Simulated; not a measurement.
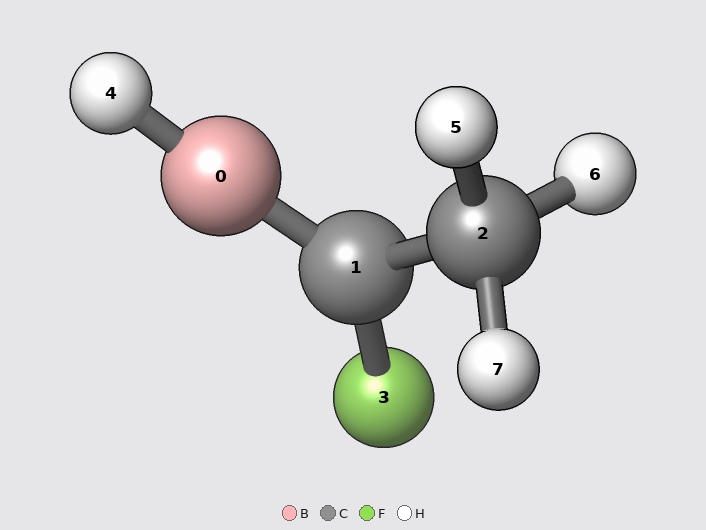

The structure as it stands in the input. Atoms are numbered from 0, in the order of the input.

The calculation was set up as follows.

```yaml
crystal:
  periodic: [false, false, false]
  atoms:
    - {symbol: B, position_ang: [-1.102623, 0.623935, -0.297519]}
    - {symbol: C, position_ang: [-0.129084, -0.018404, -0.604668]}
    - {symbol: C, position_ang: [0.581989, -0.276724, 0.484834]}
    - {symbol: F, position_ang: [0.256168, -0.467061, -1.938150]}
    - {symbol: H, position_ang: [-1.908175, 1.169705, 0.045474]}
    - {symbol: H, position_ang: [0.239710, 0.100784, 1.539684]}
    - {symbol: H, position_ang: [1.525598, 0.246018, 0.254994]}
    - {symbol: H, position_ang: [0.536417, -1.378252, 0.515352]}
basis:
  gaussian: {orbitals: def2-SVP}
hamiltonian: {xc: pbe, dispersion: d4}
relax: {f_tol: 0.03, max_steps: 250}
```

Command:

```sh
dft run in.yaml --threads 2 --pin off --events-out ev --progress --plain --max-ram 4352MiB
```

Output (its end):

```
850 factors; their error is unknown
mean field -5518.86327929 eV, -202.8144846938 hartree, gradient 2.4e-5 eV, S^2 0.000000; 1 other end points of the search recorded, 0 dependent functions left out
the calculation of the forces begins
reference -5518.86330887 eV, -202.8144857810 hartree; 15, 15 occupied and 61, 61 virtual orbitals, 850 factors
Total energy: -5518.97827190 eV, -202.8187105945 hartree
Atom 0 at    -1.368888     0.771864    -0.386760 Å, force    -0.014650     0.010798     0.009960 eV/Å
Atom 1 at    -0.187362     0.017915    -0.601785 Å, force    -0.016602     0.005331    -0.009623 eV/Å
Atom 2 at     0.736538    -0.366579     0.511427 Å, force     0.001546    -0.002586    -0.018776 eV/Å
Atom 3 at     0.209961    -0.421713    -1.830867 Å, force     0.002795     0.003316     0.024420 eV/Å
Atom 4 at    -2.342026     1.408614    -0.110569 Å, force     0.019144    -0.012710    -0.008905 eV/Å
Atom 5 at     0.374233     0.011031     1.489681 Å, force    -0.006830     0.004081    -0.001480 eV/Å
Atom 6 at     1.753154     0.051653     0.342196 Å, force     0.007542    -0.004286     0.002540 eV/Å
Atom 7 at     0.824390    -1.472784     0.586677 Å, force     0.007055    -0.003944     0.001863 eV/Å
Dipole moment:    -0.036540     0.069956     0.297769 e Å
```

The calculation behind this (8 atoms in its input) took 11 s (wall time) on 2 threads of Arm Neoverse V1. The host was shared, so the time is rough. The program was a development build.
